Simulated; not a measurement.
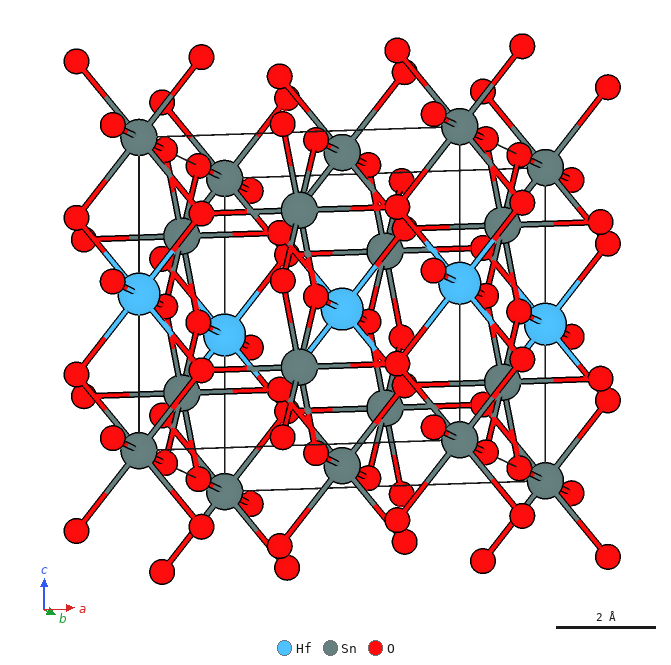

We look at a ball-and-stick model of the crystal from a general direction. The outline marks the conventional unit cell. A few atoms beyond the faces are included.

HfSn₃O₈, space group Cmmm (No. 65), a = 6.76 Å, b = 6.78 Å, c = 6.43 Å, α = 90.00°, β = 90.00°, γ = 90.00°.

Theory: DFT, PBEsol, plane waves, PAW. Numerical settings: cutoff 420 eV, k-points about 0.33 Å⁻¹ apart, no spin polarisation.

> Does it come out as a metal, or with a gap?

A semiconductor at this level, with a gap of 1.85 eV, direct.

> What is the optical dielectric constant?

ε∞ averages 4.6.

It goes back to a structure type filled with these elements by a generator (whether the compound takes this form wasn't checked). Earlier steps of the study may have refined or changed the cell and positions. It was the input of a calculation with the program.

Time and hardware: the PBEsol phonon run behind this took 74 s of wall time on one NVIDIA H100 GPU, with 2 threads of AMD EPYC 7R13 (Zen 3). The host was shared, and the program was a development build.
